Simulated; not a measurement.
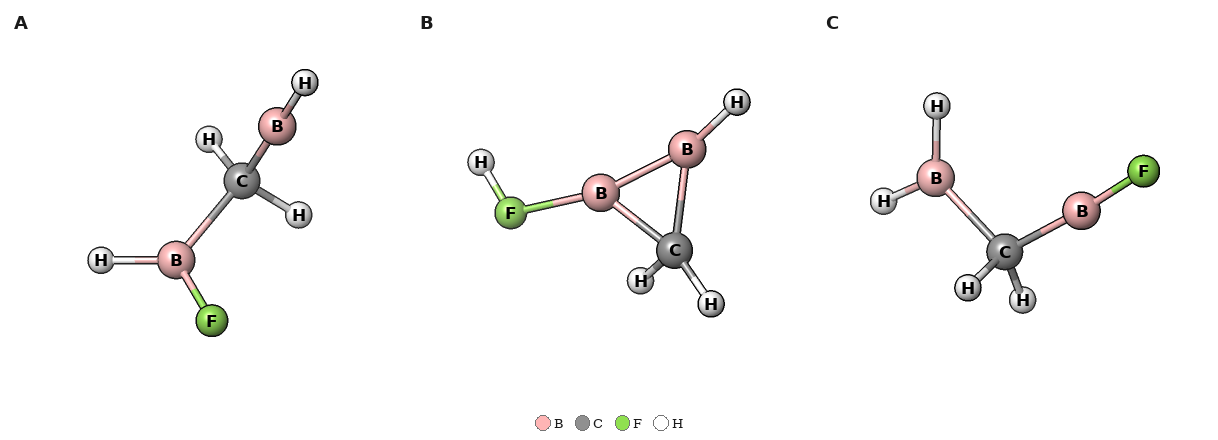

3 stationary structures of one formula. The species has charge +1 and is a spin singlet. Geometries: PBE0-D4/def2-TZVP. Electronic energies: PBE-D4/def2-TZVPP, without zero-point energy. No frequency run is at hand to confirm each as a minimum. Each is one conformer, not always the lowest.

**Which structure is the most stable?**

C is lowest (C1); A lies 10.4 kJ/mol above it (C1), B lies 309.5 kJ/mol above it (C1).

Run times: 3 timed runs behind this (PBE-D4/def2-TZVPP; inputs of 8 atoms) took 1.8 to 1.9 s of wall time each, on 2 threads of Arm Neoverse V1. The hosts were shared with other jobs. The program was a development build.
